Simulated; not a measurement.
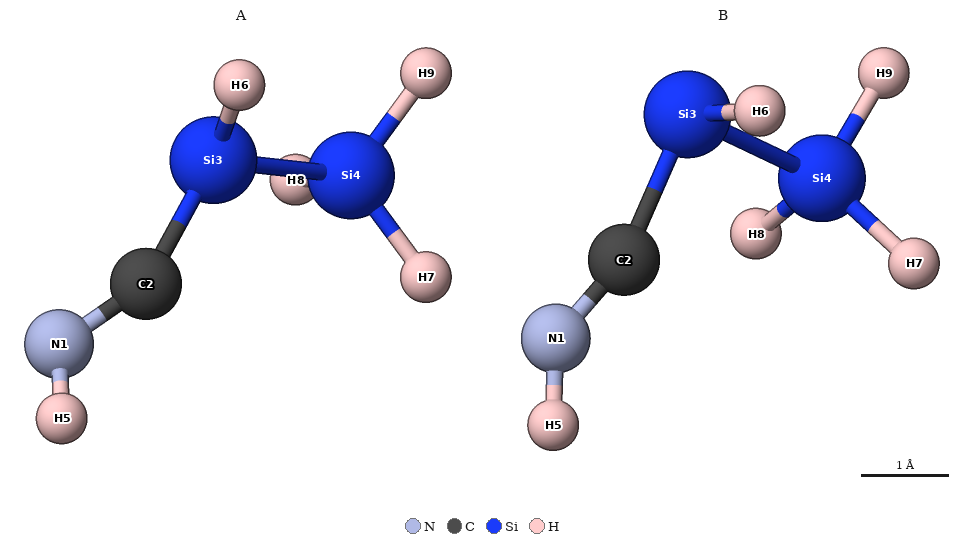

Two geometries of CH5NSi2, drawn at one scale. One is the start of a relaxation, the other its converged end. Style: ball-and-stick. Shown from a free direction.

All numbers below come from an electronic-structure code, RKS PBE-D4/6-31G. (no spin polarisation; force threshold 0.02 eV/Å; at most 40 steps)

Q: Which of the two is the end point?

A: Structure B is the relaxed one. The run prepares the start of a later molecular dynamics calculation, from a guessed geometry. The largest move after the best rigid fit is that of H8, 0.73 Å. By element the largest moves are H 0.73 Å, Si 0.57 Å, C 0.35 Å, N 0.25 Å. Among the contacts that change: Si3–Si4 2.281 → 2.408 Å, C2–Si3 1.777 → 1.864 Å, Si3–H6 1.467 → 1.542 Å, Si4–H7 1.465 → 1.520 Å. Among the angles between lasting bonds that change: C2–Si3–Si4 121.9° → 95.8°, C2–N1–H5 120.4° → 141.1°, N1–C2–Si3 148.6° → 162.4°. Over 15 accepted moves (18 points after the start) the energy falls by 10.3 kcal/mol. Largest force component: 1.1 eV/Å at the start, 0.011 eV/Å at the end. The line search rejected the trial steps at points 2, 6, 10 of the run, counted from 0. Cost: 43 s on 1 thread of Arm Neoverse V2 (shared host), peak memory 0.13 GiB.

Limits of the set-up: the basis has no polarisation functions, which atoms past neon need.
